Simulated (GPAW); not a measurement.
# 1T-GeCl2 monolayer in an electric field

Aim: the dipole that a field along the normal induces in 1T-GeCl2 monolayer.

Calculated with GPAW 26.7.0; GPAW, PAW setups; layer in a repeated cell with vacuum, relaxation of atoms and in-plane cell, in the first sound run; inputs show where later runs differ.

**1. Starting point**

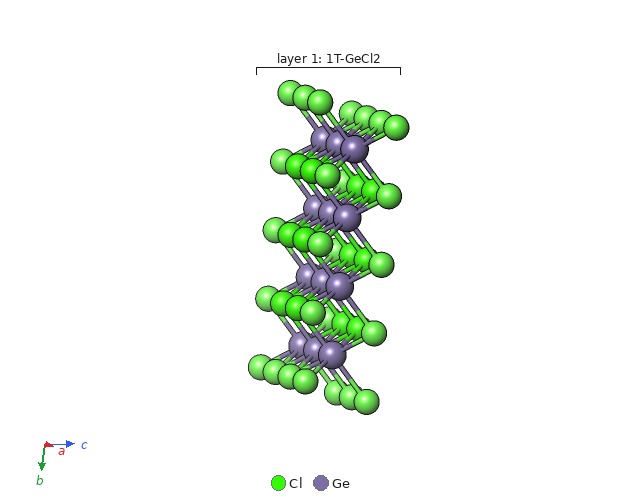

Start, viewed from the side, with the c axis across the page; chlorine green, germanium purple. 2×3×1 cells are drawn. Some periodic images of atoms are drawn too.

The cell holds 3 atoms: 2 Cl and 1 Ge. Cell: a = 3.039 Å, b = 3.039 Å, c = 18.588 Å, α = 90.0°, β = 90.0°, γ = 120.0°. Vacuum lies along c.

**2. Relaxing the atoms**

The atoms are relaxed first, since the surface dipole, and with it the work function, follows the positions of the outer layers.

Contents of run.py:

```python
import json
import numpy as np
from ase import Atoms
from ase.filters import FrechetCellFilter
from ase.optimize import BFGS
from gpaw import GPAW, PW

slab = Atoms(
    ['Cl', 'Ge', 'Cl'],
    positions=[
        [1.51927, 0.87715, 8.00000],
        [0.00000, 0.00000, 9.29415],
        [-0.00000, 1.75430, 10.58830]],
    cell=[[3.03854, 0.0, 0.0], [-1.51927, 2.63145, 0.0], [0.0, 0.0, 18.5883]],
    pbc=[True, True, True])

slab.calc = GPAW(mode=PW(600), xc='PBE', kpts={'size': (12, 12, 1), 'gamma': True},
                 occupations={'name': 'fermi-dirac', 'width': 0.05}, nbands='200%',
                 convergence={'density': 1e-05}, maxiter=200,
                 symmetry={'tolerance': 1e-3}, txt='slab.txt')
result = {}
# The in-plane cell is free; stress needs a cell that repeats along all three vectors
path = []
opt = BFGS(FrechetCellFilter(slab, mask=[1, 1, 0, 0, 0, 1]), maxstep=0.2)
opt.attach(lambda: path.append((slab.get_potential_energy(), slab.positions.tolist(), slab.get_forces().tolist())))
result['relaxed'] = bool(opt.run(fmax=0.02, steps=45))
result['path'] = path
result['cell'] = slab.cell.tolist()
print('in-plane lattice', slab.cell.cellpar().round(4)[[0, 1, 5]])
energy = slab.get_potential_energy()
fermi = slab.calc.get_fermi_level()
v = slab.calc.get_electrostatic_potential().mean((0, 1)) - fermi
n = slab.calc.get_pseudo_density().mean((0, 1))
L = slab.cell[2, 2]
z = np.arange(len(v)) * L / len(v)
low, high = slab.positions[:, 2].min(), slab.positions[:, 2].max()
below, above = np.interp([low - 5.8, high + 5.8], z, v)
slopes = [np.interp(x, z, np.gradient(v, z)) for x in (low - 5.8, high + 5.8)]
eps = np.array([[slab.calc.get_eigenvalues(k, s) for k in range(len(slab.calc.get_ibz_k_points()))]
                for s in range(slab.calc.get_number_of_spins())]) - fermi
top, bottom = eps[eps < 0].max(), eps[eps > 0].min()
dipole = slab.get_dipole_moment()[2]
print(f'energy {energy:.4f} eV, Fermi level {fermi:.4f} eV, dipole {dipole:.5f} e A')
print(f'potential 5.8 A off the faces, from the Fermi level: lower {below:.4f} eV, upper {above:.4f} eV')
print(f'slope of the potential there: lower {slopes[0]:.5f}, upper {slopes[1]:.5f} eV/A')
print(f'nearest levels on the mesh: {top:.4f} and {bottom:.4f} eV')
print('magnetic moment', round(slab.get_magnetic_moment(), 3))
result.update(energy=energy, fermi=fermi, dipole=dipole, below=below, above=above, slopes=slopes, edges=[top, bottom],
              z=z.tolist(), v=v.tolist(), n=n.tolist(), positions=slab.positions.tolist(),
              forces=slab.get_forces(apply_constraint=False).tolist(), moments=slab.get_magnetic_moments().tolist())
json.dump(result, open('result.json', 'w'))
```

On the command line:

```bash
$ OMP_NUM_THREADS=1 OPENBLAS_NUM_THREADS=1 python run.py
```

The log of the run:

```text
Step          Energy          fmax
BFGS:    0       -3.843286        8.736966
BFGS:    1       -6.977189        5.728072
BFGS:    2       -9.562007        2.403065
BFGS:    3      -10.129687        1.090798
BFGS:    4      -10.237553        0.544154
BFGS:    5      -10.262116        0.529796
BFGS:    6      -10.287654        0.612632
BFGS:    7      -10.334962        0.635803
BFGS:    8      -10.393563        0.516236
BFGS:    9      -10.441587        0.255927
BFGS:   10      -10.455861        0.062201
BFGS:   11      -10.456246        0.008553
in-plane lattice [  3.9294   3.9294 120.    ]
energy -10.4562 eV, Fermi level -3.0187 eV, dipole 0.00060 e A
potential 5.8 A off the faces, from the Fermi level: lower 5.7649 eV, upper 5.7649 eV
slope of the potential there: lower -0.00009, upper 0.00009 eV/A
nearest levels on the mesh: -1.2571 and 1.3584 eV
magnetic moment 0.0
```

The job ended after 5.7 min (1 thread of Intel Xeon Platinum 8488C (Sapphire Rapids), shared host; peak memory 0.46 GiB).

Numbers from this step:

| Item | Value |
| --- | --- |
| dipole along the normal | 5.99e-4 e·Å |
| levels nearest the Fermi level on the mesh | -1.257, 1.358 eV from the Fermi level |

The electrostatic potential energy of an electron (without an applied field's), less the Fermi level, planar mean by z:

```tsv
z (Å)	electrostatic potential energy of an electron (without an applied field's), less the Fermi level, planar mean (eV)
0	5.76
1	5.76
2	5.76
3	5.76
4	5.76
5	5.76
6	5.69
7	3.58
8	-9.16
9	-7.67
10	-2.44
11	-6.81
12	5.22
13	5.75
14	5.76
15	5.76
16	5.76
17	5.76
18	5.76
```

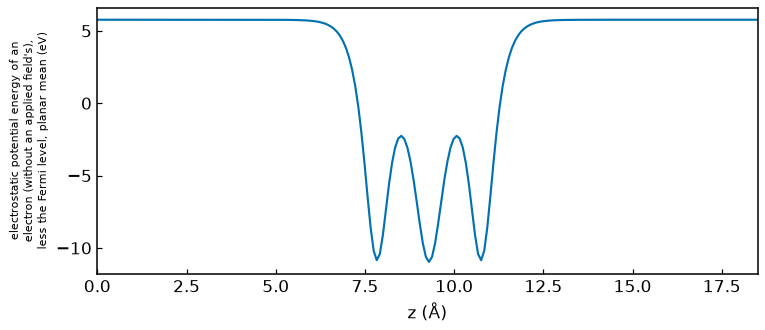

Electrostatic potential energy of an electron (without an applied field's), less the Fermi level, planar mean, plotted against z.

Table of pseudo valence density, planar mean by z:

```tsv
z (Å)	pseudo valence density, planar mean (e/Å³)
4	6.6e-6
5	1.7e-4
6	0.00469
7	0.133
8	0.370
9	0.174
10	0.293
11	0.352
12	0.0355
13	0.00121
14	4.4e-5
15	1.8e-6
```

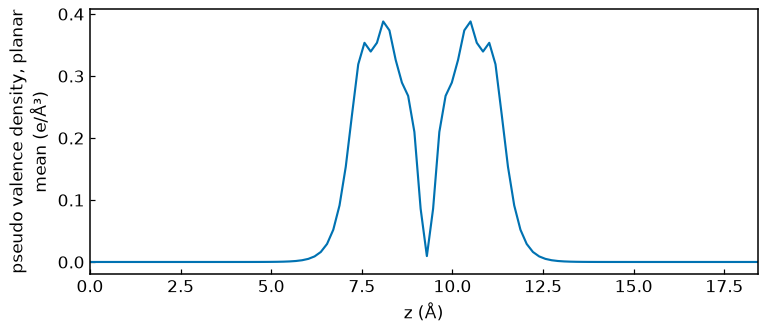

Pseudo valence density, planar mean against z.

The relaxation lowered the energy of the cell by 6.61 eV (energies extrapolated to zero smearing; the optimiser's log prints free energies). The largest force left on a free atom is 0.0027 eV/Å.

**3. The slab's potential**

With the geometry fixed, the planar mean of the potential gives the vacuum level on each side.

This step: GPAW, PAW setups; slab in vacuum (GPAW 26.7.0).

The cell differs from the one that the last finished run ended in (c 18.588 → 18.941 Å).

run.py: that of step 2 with these lines changed.

```diff
@@ -3,4 +3,2 @@
 from ase import Atoms
-from ase.filters import FrechetCellFilter
-from ase.optimize import BFGS
 from gpaw import GPAW, PW
@@ -10,21 +8,14 @@
     positions=[
-        [1.51927, 0.87715, 8.00000],
-        [0.00000, 0.00000, 9.29415],
-        [-0.00000, 1.75430, 10.58830]],
-    cell=[[3.03854, 0.0, 0.0], [-1.51927, 2.63145, 0.0], [0.0, 0.0, 18.5883]],
-    pbc=[True, True, True])
+        [1.96468, 1.13431, 8.00000],
+        [0.00000, -0.00000, 9.47068],
+        [-0.00000, 2.26861, 10.94136]],
+    cell=[[3.92935, -0.0, 0.0], [-1.96468, 3.40292, 0.0], [0.0, 0.0, 18.9414]],
+    pbc=[True, True, False])
 
-slab.calc = GPAW(mode=PW(600), xc='PBE', kpts={'size': (12, 12, 1), 'gamma': True},
+slab.calc = GPAW(mode=PW(400), xc='PBE', kpts={'size': (12, 12, 1), 'gamma': True},
                  occupations={'name': 'fermi-dirac', 'width': 0.05}, nbands='200%',
                  convergence={'density': 1e-05}, maxiter=200,
+                 poissonsolver={'dipolelayer': 'xy'},
                  symmetry={'tolerance': 1e-3}, txt='slab.txt')
 result = {}
-# The in-plane cell is free; stress needs a cell that repeats along all three vectors
-path = []
-opt = BFGS(FrechetCellFilter(slab, mask=[1, 1, 0, 0, 0, 1]), maxstep=0.2)
-opt.attach(lambda: path.append((slab.get_potential_energy(), slab.positions.tolist(), slab.get_forces().tolist())))
-result['relaxed'] = bool(opt.run(fmax=0.02, steps=45))
-result['path'] = path
-result['cell'] = slab.cell.tolist()
-print('in-plane lattice', slab.cell.cellpar().round(4)[[0, 1, 5]])
 energy = slab.get_potential_energy()
```

The log of the run:

```text
energy -10.3951 eV, Fermi level -2.6705 eV, dipole 0.00018 e A
potential 5.8 A off the faces, from the Fermi level: lower 5.3628 eV, upper 5.3687 eV
slope of the potential there: lower -0.00011, upper 0.00011 eV/A
nearest levels on the mesh: -1.6570 and 0.9599 eV
magnetic moment 0.0
```

The job ended after 15 s (1 thread; peak memory 0.22 GiB).

Numbers from this step:

| Quantity | Value |
| --- | --- |
| dipole along the normal | 1.78e-4 e·Å |
| levels nearest the Fermi level on the mesh | -1.657, 0.9599 eV from the Fermi level |
| upper work function | 5.369 eV |
| lower work function | 5.363 eV |
| upper ionisation energy | 7.026 eV |

The electrostatic potential energy of an electron (without an applied field's), less the Fermi level, planar mean by z:

```tsv
z (Å)	electrostatic potential energy of an electron (without an applied field's), less the Fermi level, planar mean (eV)
0	5.37
2	5.36
4	5.36
6	5.32
8	-11.2
10	-4.29
12	4.39
14	5.37
16	5.37
18	5.37
```

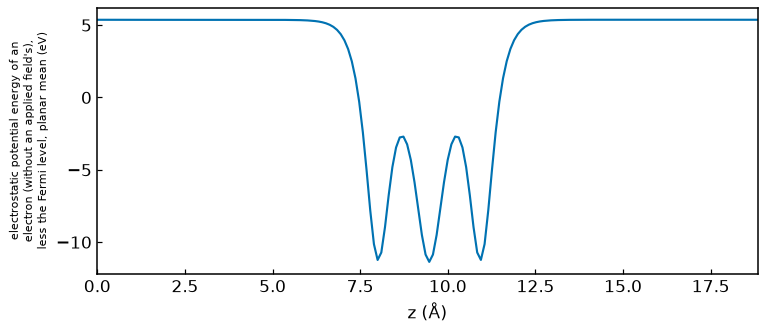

Electrostatic potential energy of an electron (without an applied field's), less the Fermi level, planar mean against z.

Pseudo valence density, planar mean against z:

```tsv
z (Å)	pseudo valence density, planar mean (e/Å³)
4	5.8e-6
5	9.3e-5
6	0.00271
7	0.0782
8	0.339
9	0.253
10	0.264
11	0.342
12	0.0620
13	0.00219
14	8.0e-5
15	4.2e-6
```

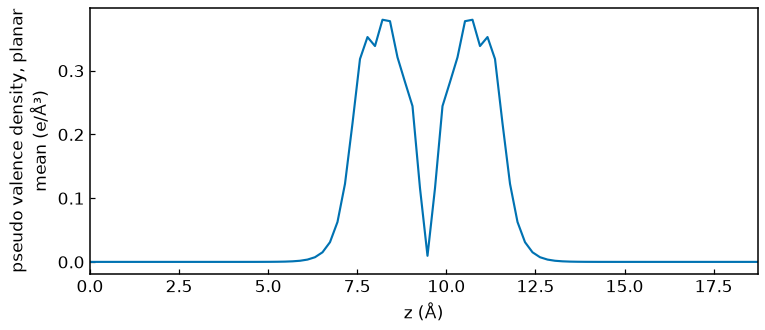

Pseudo valence density, planar mean, plotted against z.

The layer is gapped, so the Fermi level lies somewhere inside the gap, set by smearing and numerics, and these work functions are no property of the material; the band edges below the vacuum level are. The potential is flat to 1.1e-4 eV/Å where it is read, so the vacuum is wide enough.

**4. In a field**

A uniform field along the normal polarises the slab; the atoms stay fixed, so this is the electronic response alone.

run.py: that of step 3 with these lines changed.

```diff
@@ -4,2 +4,3 @@
 from gpaw import GPAW, PW
+from gpaw.external import ConstantElectricField
 
@@ -18,2 +19,3 @@
                  poissonsolver={'dipolelayer': 'xy'},
+                 external=ConstantElectricField(-0.2, [0, 0, 1]),
                  symmetry={'tolerance': 1e-3}, txt='slab.txt')
```

The log of the run:

```text
energy -10.4013 eV, Fermi level -2.7331 eV, dipole -0.06195 e A
potential 5.8 A off the faces, from the Fermi level: lower 5.0095 eV, upper 5.8481 eV
slope of the potential there: lower -0.00009, upper 0.00013 eV/A
nearest levels on the mesh: -1.5955 and 1.0211 eV
magnetic moment 0.0
```

Wall time 44 s (1 thread); peak memory 0.36 GiB.

Numbers from this step:

```yaml
dipole_along_the_normal: -0.06195 e·Å
levels_nearest_the_fermi_level_on_the_mesh: -1.595, 1.021 eV from the Fermi level
potential_below_the_slab_the_applied_field_s_own_ramp_left_out: 5.010 eV from the Fermi level
potential_above_the_slab_the_applied_field_s_own_ramp_left_out: 5.848 eV from the Fermi level
```

The electrostatic potential energy of an electron (without an applied field's), less the Fermi level, planar mean by z:

```tsv
z (Å)	electrostatic potential energy of an electron (without an applied field's), less the Fermi level, planar mean (eV)
0	5.43
1	5.01
2	5.01
3	5.01
4	5.01
5	5.01
6	4.97
7	3.83
8	-11.4
9	-5.15
10	-4.13
11	-10.3
12	4.83
13	5.81
14	5.85
15	5.85
16	5.85
17	5.85
18	5.85
```

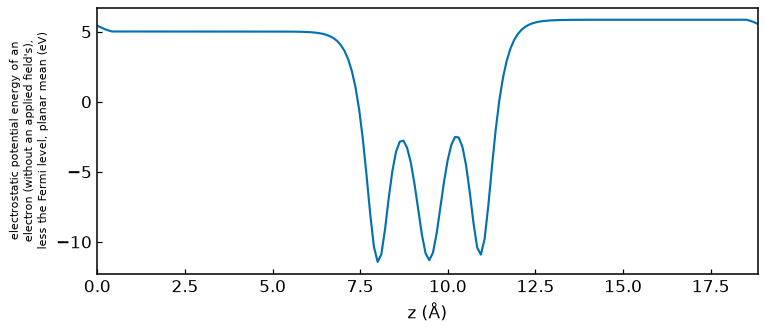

Electrostatic potential energy of an electron (without an applied field's), less the Fermi level, planar mean, plotted against z.

Force by atom:

```tsv
atom	x (eV/Å)	y (eV/Å)	z (eV/Å)	size
Cl1	0.0000	0.0000	0.0407	0.0407
Ge2	0.0000	0.0000	-0.0932	0.0932
Cl3	0.0000	0.0000	0.0505	0.0505
```

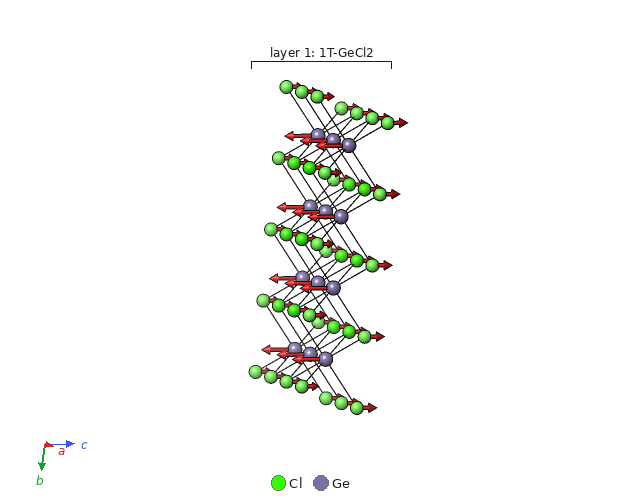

Force as arrows, the longest 0.0932 eV/Å. 2×3×1 cells are drawn. Some periodic images of atoms are drawn too.

The dipole is now -0.0620 e Å, against 1.8e-4 in the run without a field.

**5. Field on**

run.py: that of step 4 with these lines changed.

```diff
@@ -19,3 +19,3 @@
                  poissonsolver={'dipolelayer': 'xy'},
-                 external=ConstantElectricField(-0.2, [0, 0, 1]),
+                 external=ConstantElectricField(-0.1, [0, 0, 1]),
                  symmetry={'tolerance': 1e-3}, txt='slab.txt')
```

The log of the run:

```text
energy -10.3967 eV, Fermi level -2.7348 eV, dipole -0.03098 e A
potential 5.8 A off the faces, from the Fermi level: lower 5.2205 eV, upper 5.6398 eV
slope of the potential there: lower -0.00010, upper 0.00012 eV/A
nearest levels on the mesh: -1.5930 and 1.0239 eV
magnetic moment 0.0
```

Elapsed: 47 s, on 1 thread; peak memory 0.37 GiB.

This step gave:

```yaml
dipole_along_the_normal: -0.03098 e·Å
levels_nearest_the_fermi_level_on_the_mesh: -1.593, 1.024 eV from the Fermi level
potential_below_the_slab_the_applied_field_s_own_ramp_left_out: 5.221 eV from the Fermi level
potential_above_the_slab_the_applied_field_s_own_ramp_left_out: 5.640 eV from the Fermi level
```

Electrostatic potential energy of an electron (without an applied field's), less the Fermi level, planar mean against z:

```tsv
z (Å)	electrostatic potential energy of an electron (without an applied field's), less the Fermi level, planar mean (eV)
0	5.43
1	5.22
2	5.22
3	5.22
4	5.22
5	5.22
6	5.18
7	4.03
8	-11.3
9	-5.11
10	-4.18
11	-10.5
12	4.64
13	5.60
14	5.64
15	5.64
16	5.64
17	5.64
18	5.64
```

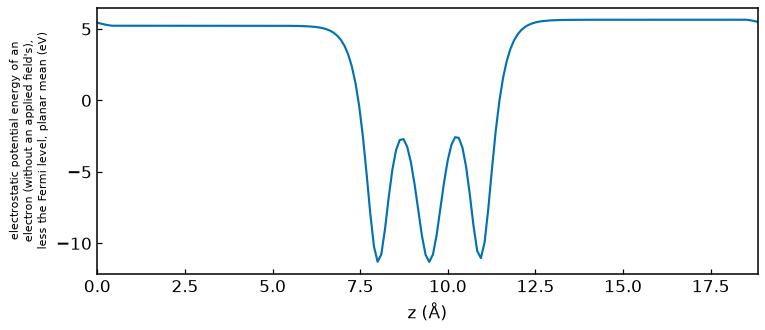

Electrostatic potential energy of an electron (without an applied field's), less the Fermi level, planar mean against z.

The dipole is now -0.0310 e Å, against 1.8e-4 in the run without a field.

**6. Field on**

run.py: that of step 5 with these lines changed.

```diff
@@ -19,3 +19,3 @@
                  poissonsolver={'dipolelayer': 'xy'},
-                 external=ConstantElectricField(-0.1, [0, 0, 1]),
+                 external=ConstantElectricField(-0.05, [0, 0, 1]),
                  symmetry={'tolerance': 1e-3}, txt='slab.txt')
```

The log of the run:

```text
energy -10.3955 eV, Fermi level -2.7353 eV, dipole -0.01549 e A
potential 5.8 A off the faces, from the Fermi level: lower 5.3257 eV, upper 5.5353 eV
slope of the potential there: lower -0.00011, upper 0.00011 eV/A
nearest levels on the mesh: -1.5923 and 1.0246 eV
magnetic moment 0.0
```

Elapsed: 47 s, on 1 thread; peak memory 0.36 GiB.

**7. In a field**

run.py: that of step 6 with these lines changed.

```diff
@@ -19,3 +19,3 @@
                  poissonsolver={'dipolelayer': 'xy'},
-                 external=ConstantElectricField(-0.05, [0, 0, 1]),
+                 external=ConstantElectricField(0.05, [0, 0, 1]),
                  symmetry={'tolerance': 1e-3}, txt='slab.txt')
```

The log of the run:

```text
energy -10.3955 eV, Fermi level -2.7352 eV, dipole 0.01549 e A
potential 5.8 A off the faces, from the Fermi level: lower 5.5353 eV, upper 5.3257 eV
slope of the potential there: lower -0.00011, upper 0.00011 eV/A
nearest levels on the mesh: -1.5923 and 1.0246 eV
magnetic moment 0.0
```

Run time: 47 s. Hardware: 1 thread; peak memory 0.36 GiB.

The electrostatic potential energy of an electron (without an applied field's), less the Fermi level, planar mean by z:

```tsv
z (Å)	electrostatic potential energy of an electron (without an applied field's), less the Fermi level, planar mean (eV)
0	5.43
1	5.54
2	5.54
3	5.54
4	5.53
5	5.53
6	5.49
7	4.31
8	-11.1
9	-5.05
10	-4.25
11	-10.7
12	4.35
13	5.29
14	5.32
15	5.33
16	5.33
17	5.33
18	5.33
```

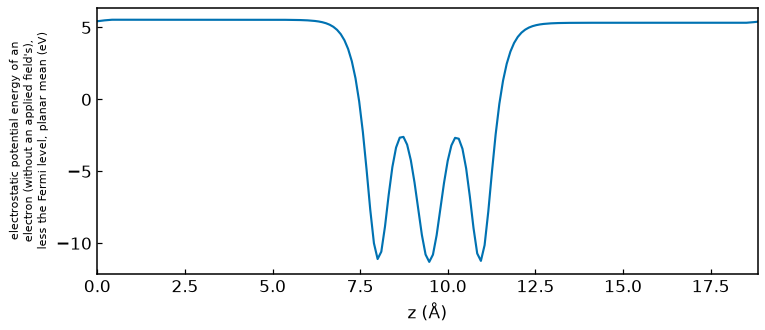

Electrostatic potential energy of an electron (without an applied field's), less the Fermi level, planar mean, plotted against z.

**8. Field on**

run.py: that of step 7 with these lines changed.

```diff
@@ -19,3 +19,3 @@
                  poissonsolver={'dipolelayer': 'xy'},
-                 external=ConstantElectricField(0.05, [0, 0, 1]),
+                 external=ConstantElectricField(0.1, [0, 0, 1]),
                  symmetry={'tolerance': 1e-3}, txt='slab.txt')
```

The log of the run:

```text
energy -10.3967 eV, Fermi level -2.7348 eV, dipole 0.03098 e A
potential 5.8 A off the faces, from the Fermi level: lower 5.6398 eV, upper 5.2205 eV
slope of the potential there: lower -0.00012, upper 0.00010 eV/A
nearest levels on the mesh: -1.5930 and 1.0239 eV
magnetic moment 0.0
```

Run time: 47 s. Hardware: 1 thread; peak memory 0.36 GiB.

The dipole is now 0.0310 e Å, against 1.8e-4 in the run without a field.

**9. In a field**

run.py: that of step 8 with these lines changed.

```diff
@@ -19,3 +19,3 @@
                  poissonsolver={'dipolelayer': 'xy'},
-                 external=ConstantElectricField(0.1, [0, 0, 1]),
+                 external=ConstantElectricField(0.2, [0, 0, 1]),
                  symmetry={'tolerance': 1e-3}, txt='slab.txt')
```

The log of the run:

```text
energy -10.4013 eV, Fermi level -2.7331 eV, dipole 0.06196 e A
potential 5.8 A off the faces, from the Fermi level: lower 5.8481 eV, upper 5.0094 eV
slope of the potential there: lower -0.00013, upper 0.00009 eV/A
nearest levels on the mesh: -1.5955 and 1.0211 eV
magnetic moment 0.0
```

Run time: 47 s. Hardware: 1 thread; peak memory 0.36 GiB.

Table of electrostatic potential energy of an electron (without an applied field's), less the Fermi level, planar mean by z:

```tsv
z (Å)	electrostatic potential energy of an electron (without an applied field's), less the Fermi level, planar mean (eV)
0	5.43
1	5.85
2	5.85
3	5.85
4	5.85
5	5.85
6	5.80
7	4.60
8	-10.9
9	-4.99
10	-4.32
11	-10.9
12	4.06
13	4.98
14	5.01
15	5.01
16	5.01
17	5.01
18	5.01
```

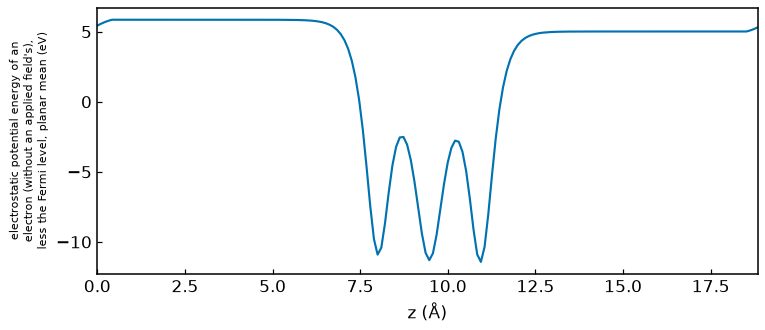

Electrostatic potential energy of an electron (without an applied field's), less the Fermi level, planar mean, plotted against z.

The dipole is now 0.0620 e Å, against 1.8e-4 in the run without a field.

(Continued in part 2 of 2.)

[Logs are printed without paths, hosts, clocks, repeated set-up lines and the standing remarks that a program may print on its own settings, such as how far it seeks lower states.]

[Hosts, paths, dates, database ids (printed as entryN), source tags and the programs' standing remarks are cut or masked in the printed files.]
